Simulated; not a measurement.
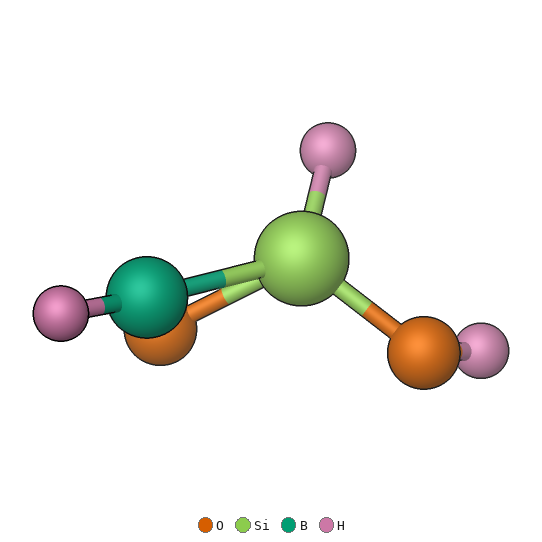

Computed geometry: PBE0-D4/def2-TZVP optimisation. Program: an electronic-structure code.

Compare HOMO–LUMO gap (eV), dipole (D), vertical IP (eV) at these levels: B3LYP-D4/def2-TZVPP; PBE-D4/def2-TZVPP; r2SCAN-D4/def2-TZVPP; ωB97M-V/def2-TZVPP.

| level | HOMO–LUMO gap (eV) | dipole (D) | vertical IP (eV) |
| --- | --- | --- | --- |
| B3LYP-D4/def2-TZVPP | 5.55 | 1.87 | 9.39 |
| PBE-D4/def2-TZVPP | 3.75 | 1.79 | 9.20 |
| r2SCAN-D4/def2-TZVPP | 4.25 | 1.81 | 9.21 |
| ωB97M-V/def2-TZVPP | 10.10 | 1.91 | 9.41 |

Timing: 8 timed runs behind this (inputs of 7 atoms) took 2.2 to 14 s of wall time each (median 4.2 s), on 2 threads of Arm Neoverse V1. The hosts were shared, and the program was a development build.
